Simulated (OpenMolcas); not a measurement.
# A workflow on AlSiNH6O (SMILES O[SiH2][NH][AlH2])

Aim: a single-point energy (HF/ANO-RCC-MB), then the energy (CASSCF(2,2)/ANO-RCC-VDZP), then the energy along one coordinate (CASPT2(2,2)/ANO-RCC-VDZP), then an energy scan (SC-NEVPT2(2,2)/ANO-RCC-VDZP), then an energy scan (MC-PDFT[tPBE](2,2)/ANO-RCC-VDZP) of AlSiNH6O. 

The calculation is run with OpenMolcas 26.06.

**1. Starting point**

AlSiNH6O has 10 atoms, charge 0, and is taken as a singlet. As SMILES, `O[SiH2][NH][AlH2]`. The coordinates come from a PBE0-D4/def2-TZVP relaxation. This is one conformer, not always the lowest.

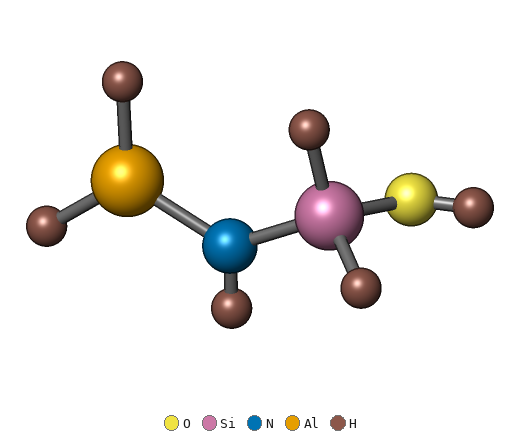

Viewed from a chosen angle; oxygen yellow, silicon pink, nitrogen blue, aluminium amber, hydrogen brown.

**2. The energy at HF/ANO-RCC-MB (DKH2) (run 1)**

Contents of coord.xyz:

```xyz
10

O     -1.817400    -0.693800    -1.056500
Si    -0.576600     0.373900    -0.851600
N      0.693300    -0.382300     0.009600
Al     1.233300    -0.094800     1.686300
H     -2.399800    -0.547900    -1.803100
H     -1.000200     1.543800    -0.039500
H     -0.142800     0.831300    -2.203200
H      1.159400    -1.127800    -0.493000
H      0.508400     1.030600     2.525200
H      2.425400    -0.984200     2.228700
```

Contents of step1.inp:

```
* AlH6NOSi Hartree-Fock
&GATEWAY
Coord=coord.xyz
Basis=ANO-RCC-MB
Group=NoSym
&SEWARD
&SCF
PrOrbitals=0
&LOCALISATION
Occupied
Freeze
Pipek-Mezey
&LOCALISATION
FileOrb=$Project.LocOrb
Virtual
Pipek-Mezey
```

Launch:

```console
$ export MOLCAS_MEM=1860
$ pymolcas step1.inp > step1.log
```

Output, cut to the lines that bear on the results:

```text
--- Start Module: gateway ---
[...]
--- Stop Module: gateway /rc=_RC_ALL_IS_WELL_ ---
[...]
      Basis functions           34
[...]
       Convergence after  11 Iterations
[...]
::    Total SCF energy                               -664.5793712032
[...]
      Total spin, S                                     0.0000000000
[...]
      Total electronic charge=   48.000000
      Total            charge=   -0.000000
[...]
      Dipole Moment (debye):
      Origin of the operator (angstrom)=   -0.0183   -0.0857    0.0563
                   X=  4.9326E-01               Y=  3.7630E-01               Z= -1.6333E+00           Total=  1.7472E+00
      Quadrupole Moment (debye*angstrom):
[...]
--- Start Module: localisation ---
[...]
--- Stop Module: localisation /rc=_RC_ALL_IS_WELL_ ---
--- Start Module: localisation ---
[...]
--- Stop Module: localisation /rc=_RC_ALL_IS_WELL_ ---
[...]
```

Run time: 5.7 s. Hardware: 1 thread of AMD EPYC 7R43 (Zen 3), shared host; peak memory 0.38 GiB.

**3. A single-point energy at CASSCF(2,2)/ANO-RCC-VDZP (DKH2, RICD fitting) (run 2)**

coord.xyz is that of step 2.

Contents of step2.input:

```
* AlH6NOSi CASSCF

&GATEWAY
  Coord=coord.xyz
  Basis=ANO-RCC-MB
  Group=NoSym

&SEWARD

&RASSCF
  FileOrb=$CurrDir/step1.LocOrb
  Alter=2
  1 16 24
  1 25 33
  Spin=1
  Nactel=2 0 0
  Inactive=23
  Ras2=2
  OrbListing=Nothing
>>> COPY $Project.RunFile RUNFIL1
>>> COPY $Project.RasOrb INPORB

&GATEWAY
  Coord=coord.xyz
  Basis=ANO-RCC-VDZP
  Group=NoSym
  RICD

&SEWARD
>>> COPY $Project.RunFile RUNFIL2

&EXPBAS

&RASSCF
  FileOrb=$Project.ExpOrb
  Spin=1
  Nactel=2 0 0
  Inactive=23
  Ras2=2
  OrbListing=Nothing
```

Launch:

```console
$ export MOLCAS_MEM=1860
$ pymolcas step2.input > step2.log
```

Output, cut to the lines that bear on the results:

```text
--- Start Module: gateway ---
[...]
      Basis functions           34
[...]
      Number of active orbitals                  2
[...]
      Spin quantum number                      0.0
[...]
      Active orbitals                            2
[...]
      Number of CSFs                             3
[...]
      Number of root(s) required                 1
[...]
      Convergence after 11 iterations
[...]
      printout of CI-coefficients larger than  0.05 for root  1
      energy=    -664.597716
      conf/sym  11     Coeff  Weight
             1  20   0.99482 0.98967
             3  02  -0.10165 0.01033
      Natural orbitals and occupation numbers for root  1
      sym 1:   1.979335   0.020665
      ************************************************************************************************************************
      *                                                    Final results                                                     *
[...]
::    RASSCF root number  1 Total energy:   -664.59771568
[...]
      Basis functions           94
[...]
      Convergence after 18 iterations
[...]
::    RASSCF root number  1 Total energy:   -664.96082068
[...]
      Total electronic charge=   48.000000
      Total            charge=   -0.000000
[...]
```

Run time: 19 s. Hardware: 1 thread of AMD EPYC 7R43 (Zen 3), shared host; peak memory 0.38 GiB.

**4. An energy scan at CASPT2(2,2)/ANO-RCC-VDZP (DKH2, RICD fitting, ipea shift 0.25 Eh, pt2 variant SS) (run 3)**

Contents of step3.inp:

```
* AlH6NOSi CASPT2
>>> COPY $CurrDir/step2.RasOrb $Project.RasOrb
>>> ForEach K in (1, 2, 3, 4, 5, 6, 7, 8, 9)

&GATEWAY
  COORD = $CurrDir/point$K.xyz
  BASIS = ANO-RCC-VDZP
  GROUP = NoSym
  RICD

&SEWARD

&RASSCF
  FILEORB = $Project.RasOrb
  SPIN = 1
  NACTEL = 2 0 0
  INACTIVE = 23
  RAS2 = 2
  ORBLISTING = Nothing

&CASPT2
  IMAGINARY = 0.2
  FROZEN = 12
>>> EndDo
```

Launch:

```console
$ export MOLCAS_MEM=1860
$ pymolcas step3.inp > step3.log
```

Output:

```text
--- Start Module: gateway ---

                                              &GATEWAY

                       available to each process: 1.9 GB of memory, 1 thread

++    Symmetry information:
      ---------------------

                    Character Table for C1

                             E
                    a        1  x, y, xy, Rz, z, xz, Ry, yz, Rx, I
--

++    Basis set information:
      ----------------------

      Basis set label: O.ANO-RCC...3S2P1D.

      Electronic valence basis set:
      ------------------
      Associated Effective Charge   8.000000 au
      Associated Actual Charge      8.000000 au
      Nuclear Model: Point charge

      Shell  nPrim  nBasis  Cartesian Spherical Contaminant
         s      14       3        X
         p       9       2        X
         d       4       1                 X

      Basis set label: SI.ANO-RCC...4S3P1D.

      Electronic valence basis set:
      ------------------
      Associated Effective Charge  14.000000 au
      Associated Actual Charge     14.000000 au
      Nuclear Model: Point charge

      Shell  nPrim  nBasis  Cartesian Spherical Contaminant
         s      17       4        X
         p      12       3        X
         d       5       1                 X

      Basis set label: N.ANO-RCC...3S2P1D.

      Electronic valence basis set:
      ------------------
      Associated Effective Charge   7.000000 au
      Associated Actual Charge      7.000000 au
      Nuclear Model: Point charge

      Shell  nPrim  nBasis  Cartesian Spherical Contaminant
         s      14       3        X
         p       9       2        X
         d       4       1                 X

      Basis set label: AL.ANO-RCC...4S3P1D.

      Electronic valence basis set:
      ------------------
      Associated Effective Charge  13.000000 au
      Associated Actual Charge     13.000000 au
      Nuclear Model: Point charge

      Shell  nPrim  nBasis  Cartesian Spherical Contaminant
         s      17       4        X
         p      12       3        X
         d       5       1                 X

      Basis set label: H.ANO-RCC...2S1P.

      Electronic valence basis set:
      ------------------
      Associated Effective Charge   1.000000 au
      Associated Actual Charge      1.000000 au
      Nuclear Model: Point charge

      Shell  nPrim  nBasis  Cartesian Spherical Contaminant
         s       8       2        X
         p       4       1        X
--

++    Molecular structure info:
      -------------------------

                    ************************************************
                    **** Cartesian Coordinates / bohr, angstrom ****
                    ************************************************

     Center  Label                x              y              z                     x              y              z
        1      O1              -3.544743      -1.283447      -2.137962             -1.875797      -0.679171      -1.131361
        2      SI2             -1.199970       0.734213      -1.750758             -0.634997       0.388529      -0.926461
        3      N3               1.199793      -0.694797      -0.123325              0.634903      -0.367671      -0.065261
[... 6 lines of this table left out ...]
       10      H10              4.472987      -1.832224       4.070166              2.367003      -0.969571       2.153839

                    ***************************************
                    *    InterNuclear Distances / bohr    *
                    ***************************************

               1 O1            2 SI2           3 N3            4 AL4           5 H5            6 H6
    1 O1       0.000000
    2 SI2      3.117505        0.000000
    3 N3       5.188052        3.232564        0.000000
    4 AL4      7.834624        5.956791        3.372819        0.000000
[... 5 lines of this table left out ...]
   10 H10     10.155098        8.523626        5.439937        2.991701       11.734208        9.115897

               7 H7            8 H8            9 H9           10 H10
    7 H7       0.000000
    8 H8       5.496012        0.000000
    9 H9       9.027582        7.119033        0.000000
   10 H10     10.269654        5.678942        5.285230        0.000000

                    *******************************************
                    *    InterNuclear Distances / angstrom    *
                    *******************************************

               1 O1            2 SI2           3 N3            4 AL4           5 H5            6 H6
    1 O1       0.000000
    2 SI2      1.649713        0.000000
    3 N3       2.745399        1.710599        0.000000
    4 AL4      4.145904        3.152198        1.784819        0.000000
[... 5 lines of this table left out ...]
   10 H10      5.373846        4.510509        2.878690        1.583140        6.209475        4.823925

               7 H7            8 H8            9 H9           10 H10
    7 H7       0.000000
    8 H8       2.908364        0.000000
    9 H9       4.777190        3.767230        0.000000
   10 H10      5.434467        3.005167        2.796823        0.000000

                    **************************************
                    *    Valence Bond Angles / degree    *
                    **************************************
                          Atom centers                 Phi
                      6 H6       2 SI2      7 H7       109.68
                      9 H9       4 AL4     10 H10      124.32
--

            Nuclear Potential Energy            208.42605146 au

--- Stop Module: gateway /rc=_RC_ALL_IS_WELL_ ---
--- Module gateway spent 1 second ---

[... 138 lines left out ...]
      Convergence after 13 iterations
[... 12 lines left out ...]
      conf/sym  11     Coeff  Weight
[... 14 lines left out ...]
      RASSCF energy for state  1                   -664.94837708
[... 42 lines left out ...]
      Dipole Moment (debye):
[... 112 lines left out ...]
      Imaginary shift                            0.20
[... 49 lines left out ...]
      Total energy:            -665.4663732807
[... 304 lines left out ...]
                                         RASSCF iterations: Energy and convergence statistics
[... 21 lines left out ...]
      energy=    -664.960820
[... 11 lines left out ...]
++    Final optimization conditions:
[... 17 lines left out ...]
      Von Neumann Entropy (Root   1) =  0.07483
[... 99 lines left out ...]
 ###    WARNING: User changed nr of frozen orbitals.                         ###
[... 89 lines left out ...]
      Reference energy:        -664.9608201495
[... 239 lines left out ...]
      Nuclear repulsion energy =  207.19647304
[... 89 lines left out ...]
      printout of CI-coefficients larger than  0.05 for root  1
[... 9 lines left out ...]
      *                                                    Final results                                                     *
[... 19 lines left out ...]
::    RASSCF root number  1 Total energy:   -664.95425147
[... 88 lines left out ...]
      Spin density orbitals for root   1 are written to the SPDORB.1 file
[... 99 lines left out ...]
  FINAL CASPT2 RESULT:
[... 25 lines left out ...]
::    CASPT2 Root  1     Total energy:   -665.47402369
[... 302 lines left out ...]
      Note: transformation to natural orbitals
[... 8 lines left out ...]
      Natural orbitals and occupation numbers for root  1
[... 20 lines left out ...]
      Final state energy(ies):
[... 90 lines left out ...]
      Natural orbitals for root   1 are written to the RASORB.1 file
[... 72 lines left out ...]
 Compute H0 matrices for state    1
[... 34 lines left out ...]
      Reference weight:           0.84913
[... 312 lines left out ...]
      Convergence after 13 iterations
[... 12 lines left out ...]
      conf/sym  11     Coeff  Weight
[... 14 lines left out ...]
      RASSCF energy for state  1                   -664.88874709
[... 42 lines left out ...]
      Dipole Moment (debye):
[... 112 lines left out ...]
      Imaginary shift                            0.20
[... 50 lines left out ...]
      Total energy:            -665.4058794436
[... 304 lines left out ...]
                                         RASSCF iterations: Energy and convergence statistics
[... 21 lines left out ...]
      energy=    -664.846536
[... 11 lines left out ...]
++    Final optimization conditions:
[... 17 lines left out ...]
      Von Neumann Entropy (Root   1) =  0.45343
[... 99 lines left out ...]
 ###    WARNING: User changed nr of frozen orbitals.                         ###
[... 87 lines left out ...]
      Reference energy:        -664.8465359966
[... 239 lines left out ...]
      Nuclear repulsion energy =  204.17591734
[... 89 lines left out ...]
      printout of CI-coefficients larger than  0.05 for root  1
[... 9 lines left out ...]
      *                                                    Final results                                                     *
[... 19 lines left out ...]
::    RASSCF root number  1 Total energy:   -664.81570355
[... 89 lines left out ...]
      Spin density orbitals for root   1 are written to the SPDORB.1 file
[... 97 lines left out ...]
  FINAL CASPT2 RESULT:
[... 25 lines left out ...]
::    CASPT2 Root  1     Total energy:   -665.31921736
[... 302 lines left out ...]
      Note: transformation to natural orbitals
[... 8 lines left out ...]
      Natural orbitals and occupation numbers for root  1
[... 20 lines left out ...]
      Final state energy(ies):
[... 91 lines left out ...]
      Natural orbitals for root   1 are written to the RASORB.1 file
[... 72 lines left out ...]
 Compute H0 matrices for state    1
[... 32 lines left out ...]
      Reference weight:           0.85335
[... 314 lines left out ...]
      Convergence after 18 iterations
[... 12 lines left out ...]
      conf/sym  11     Coeff  Weight
[... 14 lines left out ...]
      RASSCF energy for state  1                   -664.79385681
[... 42 lines left out ...]
      Dipole Moment (debye):
[... 31 lines left out ...]
++    Natural Bond Order analysis
      ---------------------------
      Based on LoProp computed density
      -------------------------------------------------------------------------------------
      Atom A       Atom B       Bond Order | Atom A       Atom B       Bond Order
        SI2          H6             0.776  |   AL4          H9             0.797
        AL4          H10            0.794  |
      -------------------------------------------------------------------------------------
      NBO located      4.733 electrons involved in    3 bonds.
      NBO located      0.999 non-bonded electrons on atom O1
      NBO located      0.955 non-bonded electrons on atom SI2
      NBO located      1.000 non-bonded electrons on atom SI2
      NBO located      1.000 non-bonded electrons on atom SI2
      NBO located      0.998 non-bonded electrons on atom SI2
      NBO located      0.998 non-bonded electrons on atom SI2
      NBO located      0.997 non-bonded electrons on atom N3
      NBO located      0.949 non-bonded electrons on atom AL4
      NBO located      0.985 non-bonded electrons on atom AL4
      NBO located      0.998 non-bonded electrons on atom AL4
      NBO located      1.000 non-bonded electrons on atom AL4
      NBO located      0.999 non-bonded electrons on atom AL4
      The remaining   10.406 electrons are to be considered as diffuse
--

--

      Average orbitals are written to the RASORB file
      Natural orbitals for root   1 are written to the RASORB.1 file
      Spin density orbitals for root   1 are written to the SPDORB.1 file

--- Stop Module: rasscf /rc=_RC_ALL_IS_WELL_ ---
--- Module rasscf spent 6 seconds ---

--- Start Module: caspt2 ---

                                              &CASPT2

                       available to each process: 1.9 GB of memory, 1 thread

 ###############################################################################
 ###    WARNING: User changed nr of frozen orbitals.                         ###
 ###############################################################################

++    Wave function specifications:
      -----------------------------

      Number of closed shell electrons          22
      Number of electrons in active shells       2
      Max number of holes in RAS1 space          0
      Max number of electrons in RAS3 space      0
      Number of inactive orbitals               11
      Number of active orbitals                  2
      Number of secondary orbitals              69
      Spin quantum number                      0.0
      State symmetry                             1
      Number of CSFs                             3
      Number of CASSCF root(s) available         1
      CASPT2 state passed to geometry opt.       1
      A file JOBMIX will be created
      This is a CASSCF or RASSCF reference function
--

++    Orbital specifications:
      -----------------------

      Symmetry species                           1
                                                 a
      Frozen orbitals                           12
      Inactive orbitals                         11
      Active orbitals                            2
      Secondary orbitals                        69
      Deleted orbitals                           0
      Number of basis functions                 94
--

++    CASPT2 specifications:
      ----------------------

      Type of calculation                        SS-CASPT2
      Fock operator                              state-specific
      IPEA shift                                 0.25
      Real shift                                 0.00
      Imaginary shift                            0.20
      The input orbitals will be transformed to quasi-canonical
--

--------------------------------------------------------------------------------
 Estimated memory requirements:
  POLY3 :                   250070
  RHS:                      595676
  SIGMA :                   568780
  PRPCTL:                        0
 Available workspace:    232484812

++ CASPT2 computation for group   1

********************************************************************************
 Multi-State initialization phase begins for group   1
--------------------------------------------------------------------------------
********************************************************************************
 Compute H0 matrices for state    1
--------------------------------------------------------------------------------
--------------------------------------------------------------------------------
 H0 matrices have been computed.

********************************************************************************
  CASPT2 EQUATION SOLUTION
--------------------------------------------------------------------------------

  Total nr of CASPT2 parameters:
   Before reduction:      426416
   After  reduction:      415537

 Variance of |WF0>:       1.6914139583

 The contributions to the second order correlation energy in atomic units.
-----------------------------------------------------------------------------------------------------------------------------
  IT.      VJTU        VJTI        ATVX        AIVX        VJAI        BVAT        BJAT        BJAI        TOTAL       RNORM
-----------------------------------------------------------------------------------------------------------------------------
   1     0.000000   -0.000040   -0.000000   -0.009093   -0.013140   -0.000116   -0.043358   -0.424232   -0.489979    0.001564
   2     0.000000   -0.000041   -0.000000   -0.009127   -0.013147   -0.000116   -0.043430   -0.424248   -0.490108    0.000250
   3     0.000000   -0.000041   -0.000000   -0.009129   -0.013147   -0.000116   -0.043433   -0.424248   -0.490115    0.000053
   4     0.000000   -0.000041   -0.000000   -0.009129   -0.013147   -0.000116   -0.043430   -0.424248   -0.490110    0.000005
-----------------------------------------------------------------------------------------------------------------------------

  FINAL CASPT2 RESULT:

      Reference energy:        -664.7938568124
      E2 (Non-variational):      -0.4901101464
      Shift correction:          -0.0028320498
      E2 (Variational):          -0.4929421962
      Total energy:            -665.2867990086
      Residual norm:              0.0000005867
      Reference weight:           0.85472

      Contributions to the CASPT2 correlation energy
      Active & Virtual Only:         -0.0001161959
      One Inactive Excited:          -0.0525588826
      Two Inactive Excited:          -0.4374350679

++ Denominators, etc.
--------------------------------------------------------------------------------------------------------------
 Report on small energy denominators, large coefficients, and large energy contributions.
CASE  SYMM ACTIVE-MIX  NON-ACTIVE INDICES          DENOMINATOR     RHS VALUE       COEFFICIENT     CONTRIBUTION
VJTU     1  Mu1.0001  In1.022                       0.27612885      0.00000003      0.00103245      0.00000000
VJTU     1  Mu1.0001  In1.023                       0.26351137     -0.00000003     -0.00087762      0.00000000
--

   (Skipping property calculation,
    use PROP keyword to activate)
--

  Total CASPT2 energies:
::    CASPT2 Root  1     Total energy:   -665.28679901

  A NEW JOBIPH FILE NAMED 'JOBMIX' IS PREPARED.
********************************************************************************
--- Stop Module: caspt2 /rc=_RC_ALL_IS_WELL_ ---
--- Module caspt2 spent 1 second ---

>>> END FOREACH

.##################.
.# Happy landing! #.
.##################.

    Timing: Wall=110.31 User=97.59 System=9.61
```

It took 1.9 min on 1 thread of AMD EPYC 7R43 (Zen 3), shared host.

The scan, from its lowest point:

```tsv
H5–O1 (Å)	energy (kJ/mol)
0.862	35.8
0.958	0.0
1.054	15.7
1.198	83.0
1.389	194.6
1.629	320.3
1.916	422.2
2.299	484.4
2.874	507.3
```

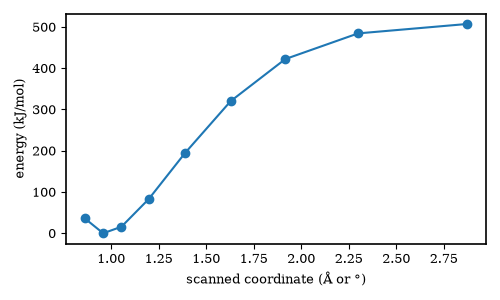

Energy along the scan.

(Continued in part 2 of 3.)
